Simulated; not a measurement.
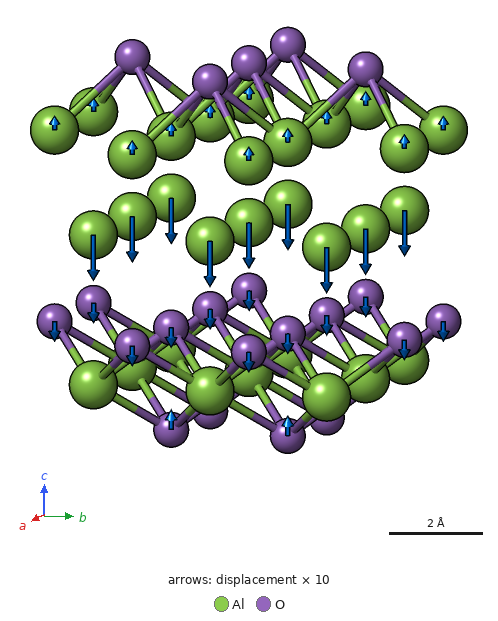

A relaxation of a crystal of Al5O3 (a generated structure, set up in P4/mmm). The starting structure is drawn; blue arrows show the displacements (the part carried along by the change of the cell is left out), magnified 10 times.

The picture is a ball-and-stick view of the atoms within 5.0 Å of the atom that moves most (axes of the cell of the calculation), seen slightly off an axis.

Method: DFT PBE, scalar-relativistic, plane waves, PAW. Settings: plane-wave cutoff 420 eV; k-point mesh 14 × 14 × 4; occupations gaussian; smearing width 0.1 eV; no spin polarisation; cell and atoms relaxed; force threshold 0.01 eV/Å; at most 80 steps.

Describe the change and its energy.

Answer. The largest moves relative to the cell, 0.10 Å, are those of Al atoms. By element the largest moves are Al 0.10 Å, O 0.05 Å. The volume changes by +1.4 %, with a = b 2.660 → 2.630 Å (−1.1 %), c 13.553 → 14.058 Å (+3.7 %). Among the contacts that change: Al–O 2.189 → 2.169 Å. The space group stays P4/mmm (No. 123). After 6 accepted moves (8 points after the start) the energy has fallen by 16.2 meV per atom. The largest force component goes from 0.42 to 0.0015 eV/Å. Pressure: 0.37 GPa at the start and 0.01 GPa at the end. At 2 points the geometry stayed and the basis and grid were re-selected for the new cell (energy shift of 0.7 meV per atom at most each time).

Time and hardware: the PBE cell relaxation behind this (8 atoms in its input) needed 1.8 min of wall time on one thread of Arm Neoverse V2, with a peak memory of 0.47 GiB. Command: `dft run input.yaml --threads 1 --pin off --max-ram 2048MiB --backend cpu --events-out ev --progress --plain --runs-dir out`. The host was shared with other jobs. The program was a development build.
